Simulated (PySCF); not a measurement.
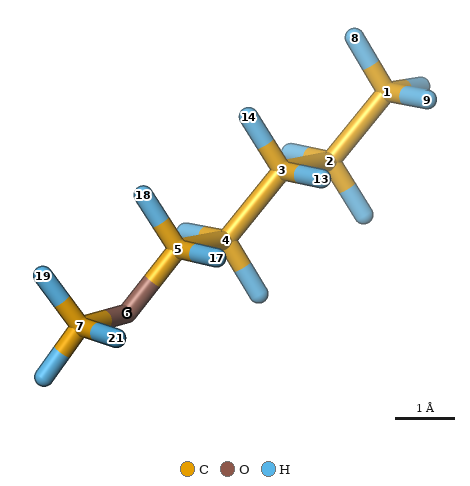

**Figure 1.** The structure (stick view, seen at a tilt; atoms are numbered from 1 in the order of the input). Bond lengths as drawn: C–C 1.52 to 1.53 Å, C–H 1.09 to 1.10 Å and C–O 1.40 to 1.41 Å.

**Spin–spin coupling calculation of C₆H₁₄O**

System: C₆H₁₄O (amyl methyl ether), SMILES CCCCCOC.
Method: HCTH407/pcseg-1 indirect spin-spin coupling, non-relativistic, gas phase (PySCF 2.14.0).

The geometry comes from this level: GFN2-xTB. It belongs to a series of runs on one base structure; here: HCTH407/pcseg-1; grid level 1; aux def2-qzvpp-jkfit. Figures and captions count atoms from 1; the log counts them from 0 in places.

Input
```
{"job": {"kind": "j", "xc": "HCTH407", "basis": "pcseg-1", "scf": {"aux": "def2-qzvpp-jkfit"}, "grid": 1}, "charge": 0, "multiplicity": 1}
C     -3.505262    -0.164700     0.255680
C     -2.260572     0.465872    -0.357759
C     -0.978430    -0.182973     0.158477
C      0.267025     0.451695    -0.453262
C      1.543356    -0.201552     0.062040
O      2.654005     0.422342    -0.541125
C      3.877789    -0.114157    -0.118154
H     -3.553556    -1.225164     0.016964
H     -3.493197    -0.058516     1.338434
H     -4.403887     0.314537    -0.126074
H     -2.300625     0.365240    -1.444549
H     -2.241891     1.532986    -0.125581
H     -0.936310    -0.086192     1.246141
H     -0.993272    -1.250194    -0.076440
H      0.243333     0.355915    -1.539897
H      0.301672     1.516394    -0.216898
H      1.606418    -0.102012     1.158313
H      1.542337    -1.278288    -0.175575
H      3.953034    -1.181169    -0.366912
H      4.658625     0.435722    -0.639436
H      4.010488     0.001154     0.965870
```

The first line tells a small driver script what to run in PySCF; the rest is the geometry in Å.

Machine: 1 CPU thread, shared host.

Run as:
```bash
OMP_NUM_THREADS=1 python <driver script> task.json out
```

Log
```
final grid: 70872 points
cycle   1  E = -312.0763568934  dE =  3.402e-01  |g| = 7.338e-01  |ddm| = 4.205e+00
cycle   2  E = -311.8001875793  dE =  2.762e-01  |g| = 1.338e+00  |ddm| = 2.688e+00
cycle   3  E = -312.2065934259  dE = -4.064e-01  |g| = 1.780e-01  |ddm| = 1.977e+00
cycle   4  E = -312.2128192101  dE = -6.226e-03  |g| = 5.801e-02  |ddm| = 2.080e-01
cycle   5  E = -312.2135606835  dE = -7.415e-04  |g| = 9.667e-03  |ddm| = 6.375e-02
cycle   6  E = -312.2135791653  dE = -1.848e-05  |g| = 4.715e-03  |ddm| = 1.476e-02
cycle   7  E = -312.2135848196  dE = -5.654e-06  |g| = 4.311e-04  |ddm| = 4.754e-03
cycle   8  E = -312.2135848593  dE = -3.966e-08  |g| = 1.481e-04  |ddm| = 5.551e-04
cycle   9  E = -312.2135848642  dE = -4.921e-09  |g| = 5.458e-05  |ddm| = 1.748e-04
cycle  10  E = -312.2135848649  dE = -7.103e-10  |g| = 8.633e-06  |ddm| = 5.558e-05
converged SCF energy = -312.2135848649

Indirect spin-spin couplings (Hz)
  i      j    bonds     total        FC       PSO       DSO        SD
  0 C    1 C    1     42.110    42.216    -0.279     0.172         -
  0 C    2 C    2     -0.275    -0.096    -0.187     0.009         -
  0 C    3 C    3      5.634     5.692    -0.005    -0.052         -
  0 C    4 C    4      0.431     0.425     0.036    -0.031         -
  0 C    5 O    5     -0.374    -0.375    -0.017     0.018         -
  0 C    7 H    1    126.157   124.658     0.874     0.625         -
  0 C    8 H    1    126.149   124.650     0.874     0.625         -
  0 C    9 H    1    125.413   123.896     0.923     0.594         -
  0 C   10 H    2     -2.905    -2.881     0.185    -0.209         -
  0 C   11 H    2     -2.904    -2.880     0.185    -0.209         -
  0 C   12 H    3      1.896     1.865     0.006     0.025         -
  0 C   13 H    3      1.862     1.832     0.007     0.023         -
  0 C   14 H    4     -0.360    -0.305     0.143    -0.198         -
  0 C   15 H    4     -0.359    -0.304     0.143    -0.198         -
  1 C    2 C    1     43.091    43.408    -0.530     0.214         -
  1 C    3 C    2      0.664     0.810    -0.176     0.030         -
  1 C    4 C    3      6.781     6.800     0.019    -0.038         -
  1 C    5 O    4     -0.401    -0.409    -0.010     0.018         -
  1 C    6 C    5      0.228     0.234     0.035    -0.041         -
  1 C    7 H    2     -2.893    -2.915     0.210    -0.187         -
  1 C    8 H    2     -2.890    -2.913     0.210    -0.187         -
  1 C    9 H    2     -1.807    -1.816     0.215    -0.206         -
  1 C   10 H    1    129.280   127.771     0.645     0.864         -
  1 C   11 H    1    129.305   127.796     0.645     0.864         -
  1 C   12 H    2     -3.242    -3.259     0.114    -0.097         -
  1 C   13 H    2     -3.235    -3.251     0.113    -0.097         -
  1 C   14 H    3      1.726     1.666    -0.025     0.085         -
  1 C   15 H    3      1.696     1.638    -0.025     0.083         -
  1 C   16 H    4     -0.312    -0.277     0.127    -0.162         -
  1 C   17 H    4     -0.311    -0.277     0.126    -0.161         -
  2 C    3 C    1     42.933    43.237    -0.529     0.226         -
  2 C    4 C    2      2.423     2.454    -0.077     0.046         -
  2 C    5 O    3     -4.270    -4.415     0.118     0.027         -
  2 C    6 C    4      0.240     0.248     0.043    -0.050         -
  2 C    7 H    3      1.784     1.751    -0.009     0.042         -
  2 C    8 H    3      1.810     1.776    -0.009     0.042         -
  2 C    9 H    3      9.482     9.638     0.255    -0.411         -
  2 C   10 H    2     -2.722    -2.728     0.099    -0.093         -
  2 C   11 H    2     -2.705    -2.711     0.100    -0.094         -
  2 C   12 H    1    126.745   125.170     0.632     0.942         -
  2 C   13 H    1    126.740   125.165     0.632     0.942         -
  2 C   14 H    2     -3.026    -3.062     0.114    -0.079         -
  2 C   15 H    2     -3.007    -3.042     0.114    -0.079         -
  2 C   16 H    3      0.858     0.776    -0.029     0.112         -
  2 C   17 H    3      0.892     0.808    -0.031     0.115         -
  3 C    4 C    1     48.309    48.914    -0.850     0.246         -
  3 C    5 O    2     -9.645    -9.775     0.150    -0.020         -
  3 C    6 C    3      5.537     5.598     0.026    -0.086         -
  3 C    7 H    4     -0.298    -0.248     0.127    -0.178         -
  3 C    8 H    4     -0.299    -0.249     0.127    -0.177         -
  3 C    9 H    4      0.737     0.798     0.182    -0.243         -
  3 C   10 H    3      1.450     1.381    -0.034     0.102         -
  3 C   11 H    3      1.481     1.411    -0.034     0.104         -
  3 C   12 H    2     -3.239    -3.268     0.088    -0.060         -
  3 C   13 H    2     -3.235    -3.265     0.090    -0.060         -
  3 C   14 H    1    131.667   130.162     0.535     0.970         -
  3 C   15 H    1    131.661   130.156     0.536     0.969         -
  3 C   16 H    2     -1.550    -1.510     0.018    -0.058         -
  3 C   17 H    2     -1.517    -1.478     0.019    -0.058         -
  3 C   18 H    4     -0.367    -0.291     0.167    -0.243         -
  3 C   20 H    4     -0.367    -0.292     0.166    -0.242         -
  4 C    5 O    1     15.270    15.291     0.115    -0.135         -
  4 C    6 C    2     -2.219    -1.884    -0.301    -0.035         -
  4 C    9 H    5      0.217     0.256     0.142    -0.180         -
  4 C   10 H    4     -0.401    -0.372     0.117    -0.145         -
  4 C   11 H    4     -0.400    -0.372     0.118    -0.146         -
  4 C   12 H    3      1.744     1.630    -0.044     0.158         -
  4 C   13 H    3      1.774     1.660    -0.045     0.159         -
  4 C   14 H    2     -4.954    -4.892    -0.050    -0.012         -
  4 C   15 H    2     -4.920    -4.857    -0.050    -0.013         -
  4 C   16 H    1    137.481   136.531    -0.119     1.068         -
  4 C   17 H    1    137.588   136.640    -0.119     1.068         -
  4 C   18 H    3      1.744     1.782    -0.029    -0.009         -
  4 C   19 H    3      9.765    10.028     0.341    -0.605         -
  4 C   20 H    3      1.773     1.810    -0.029    -0.008         -
  5 O    6 C    1     14.184    14.424    -0.129    -0.111         -
  5 O    9 H    6     -0.222    -0.237    -0.062     0.077         -
  5 O   12 H    4      0.444     0.391    -0.050     0.103         -
  5 O   13 H    4      0.442     0.390    -0.050     0.103         -
  5 O   14 H    3     -1.217    -1.070    -0.071    -0.076         -
  5 O   15 H    3     -1.166    -1.023    -0.070    -0.074         -
  5 O   16 H    2     -2.081    -1.620    -0.561     0.100         -
  5 O   17 H    2     -2.099    -1.641    -0.558     0.100         -
  5 O   18 H    2     -2.093    -1.510    -0.735     0.151         -
  5 O   19 H    2    -11.143   -10.571    -0.663     0.091         -
  5 O   20 H    2     -2.102    -1.518    -0.735     0.151         -
  6 C   14 H    4     -0.507    -0.403     0.197    -0.301         -
  6 C   15 H    4     -0.506    -0.402     0.195    -0.299         -
  6 C   16 H    3      1.783     1.811    -0.005    -0.023         -
  6 C   17 H    3      1.703     1.733    -0.004    -0.027         -
  6 C   18 H    1    135.005   134.126     0.113     0.765         -
  6 C   19 H    1    137.969   137.186     0.057     0.726         -
  6 C   20 H    1    134.932   134.054     0.114     0.765         -
  7 H    8 H    2     -8.899    -8.344     2.097    -2.652         -
  7 H    9 H    2     -9.655    -9.056     2.150    -2.749         -
  7 H   10 H    3      2.008     2.156     0.374    -0.522         -
  7 H   11 H    3      9.709    10.700     1.889    -2.880         -
  7 H   12 H    4     -0.305    -0.147     0.311    -0.469         -
  7 H   13 H    4      0.464     0.040    -0.942     1.367         -
  7 H   15 H    5     -0.191     0.127     0.746    -1.065         -
  8 H    9 H    2     -9.654    -9.056     2.149    -2.747         -
  8 H   10 H    3      9.712    10.703     1.889    -2.880         -
  8 H   11 H    3      1.980     2.130     0.377    -0.527         -
  8 H   12 H    4      0.461     0.033    -0.948     1.375         -
  8 H   13 H    4     -0.307    -0.147     0.314    -0.474         -
  8 H   14 H    5     -0.192     0.126     0.746    -1.064         -
  9 H   10 H    3      1.807     1.961     0.352    -0.506         -
  9 H   11 H    3      1.825     1.978     0.348    -0.500         -
  9 H   12 H    4     -0.697    -0.211     0.996    -1.482         -
  9 H   13 H    4     -0.700    -0.214     0.997    -1.483         -
  9 H   14 H    5     -0.311    -0.094     0.552    -0.769         -
  9 H   15 H    5     -0.311    -0.094     0.552    -0.769         -
  9 H   16 H    6     -0.201    -0.002     0.499    -0.699         -
  9 H   17 H    6     -0.200    -0.001     0.499    -0.698         -
 10 H   11 H    2    -10.719   -10.334     1.729    -2.115         -
 10 H   12 H    3      8.363     9.324     1.793    -2.754         -
 10 H   13 H    3      1.841     1.895     0.237    -0.291         -
 10 H   14 H    4      0.475    -0.031    -1.062     1.568         -
 10 H   15 H    4     -0.284    -0.183     0.227    -0.328         -
 10 H   19 H    7     -0.165    -0.007     0.349    -0.508         -
 10 H   20 H    7     -0.179     0.001     0.415    -0.595         -
 11 H   12 H    3      1.800     1.859     0.246    -0.305         -
 11 H   13 H    3      8.377     9.337     1.793    -2.753         -
 11 H   14 H    4     -0.278    -0.182     0.216    -0.312         -
 11 H   15 H    4      0.477    -0.029    -1.062     1.568         -
 11 H   18 H    7     -0.179     0.001     0.415    -0.595         -
 11 H   19 H    7     -0.165    -0.007     0.349    -0.508         -
 12 H   13 H    2    -10.392   -10.100     1.585    -1.877         -
 12 H   14 H    3      8.672     9.592     1.756    -2.676         -
 12 H   15 H    3      1.747     1.770     0.192    -0.215         -
 12 H   16 H    4      0.574     0.025    -1.122     1.671         -
 12 H   17 H    4     -0.177    -0.116     0.169    -0.230         -
 12 H   19 H    6     -0.246     0.021     0.572    -0.839         -
 13 H   14 H    3      1.718     1.743     0.197    -0.222         -
 13 H   15 H    3      8.656     9.576     1.756    -2.676         -
 13 H   16 H    4     -0.180    -0.117     0.171    -0.235         -
 13 H   17 H    4      0.578     0.023    -1.133     1.688         -
 13 H   19 H    6     -0.245     0.022     0.571    -0.838         -
 14 H   15 H    2    -10.551   -10.288     1.566    -1.828         -
 14 H   16 H    3      7.874     8.826     1.729    -2.682         -
 14 H   17 H    3      2.412     2.419     0.155    -0.162         -
 14 H   18 H    5     -0.218     0.005     0.398    -0.620         -
 14 H   19 H    5     -0.351    -0.052     0.579    -0.877         -
 14 H   20 H    5     -0.383     0.055     0.894    -1.332         -
 15 H   16 H    3      2.446     2.450     0.149    -0.153         -
 15 H   17 H    3      7.884     8.836     1.730    -2.681         -
 15 H   18 H    5     -0.381     0.057     0.894    -1.332         -
 15 H   19 H    5     -0.350    -0.052     0.578    -0.877         -
 15 H   20 H    5     -0.213     0.006     0.389    -0.608         -
 16 H   17 H    2     -5.010    -4.702     1.364    -1.672         -
 16 H   18 H    4      0.611     0.824     0.456    -0.669         -
 16 H   19 H    4     -1.091    -0.440     1.200    -1.851         -
 16 H   20 H    4      1.168     0.683    -1.069     1.555         -
 17 H   18 H    4      1.167     0.687    -1.058     1.537         -
 17 H   19 H    4     -1.095    -0.443     1.200    -1.852         -
 17 H   20 H    4      0.610     0.828     0.465    -0.683         -
 18 H   19 H    2     -7.246    -6.578     1.963    -2.632         -
 18 H   20 H    2     -3.422    -2.855     1.853    -2.419         -
 19 H   20 H    2     -7.284    -6.616     1.962    -2.631         -
```

Results in brief

```tsv
quantity	value
outcome	converged
total energy	−312.213585 hartree
HOMO	−5.87 eV
LUMO	0.40 eV
dipole moment	1.04 D
wall time	26 s
peak memory	0.52 GiB
```

Remarks

Settings chosen away from the usual ones: HCTH407/pcseg-1; grid level 1; aux def2-qzvpp-jkfit.

Hardware used: one thread of Arm Neoverse V1. The machine was shared with other jobs.
